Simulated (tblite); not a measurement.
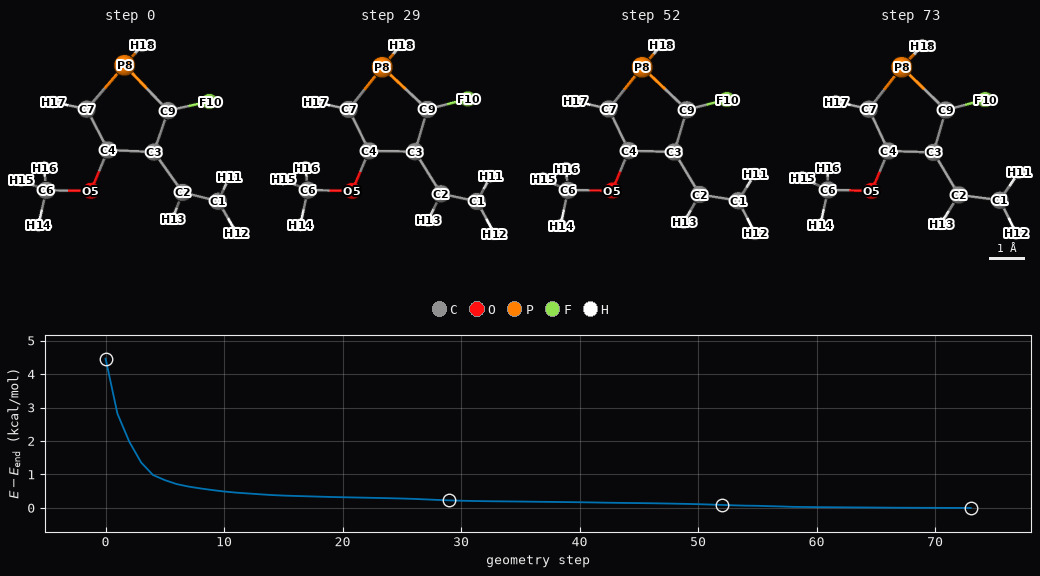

Frames of a relaxation of C₇H₈FOP, marked on the history of the run. The picture is a ball-and-stick view, seen at a tilt.

Theory: GFN2-xTB geometry optimisation, gas phase (tblite). 

What happens along the run?

The largest moves after the best rigid fit, 0.55 Å, are those of H11 and H13. By element the largest moves are H 0.55 Å, F 0.20 Å, C 0.19 Å, P 0.11 Å, O 0.02 Å. Near-neighbour distances that change, for instance: C7–P8 1.872 → 1.796 Å, P8–C9 1.849 → 1.812 Å, C4–O5 1.378 → 1.349 Å, C1–C2 1.351 → 1.329 Å. Among the angles between lasting bonds that change: C2–C3–C9 124.0° → 129.3°, C2–C3–C4 124.3° → 120.7°, C9–P8–H18 98.1° → 95.3°. Among other motions, torsion angles change about C2–C3 by about 20°. Over 73 geometry steps the energy falls by 4.46 kcal/mol. From step 0 to 29: H13 moves most (0.15 Å), energy −4.24 kcal/mol. From step 29 to 52: H atoms move most (0.22 Å), energy −0.14 kcal/mol. From step 52 to 73: H11 moves most (0.22 Å), energy −0.09 kcal/mol.

The GFN2-xTB geometry optimisation behind this (18 atoms in its input) took 0.45 s of wall time on one thread of Arm Neoverse V2, with a peak memory of 0.18 GiB. The host was shared with other jobs.
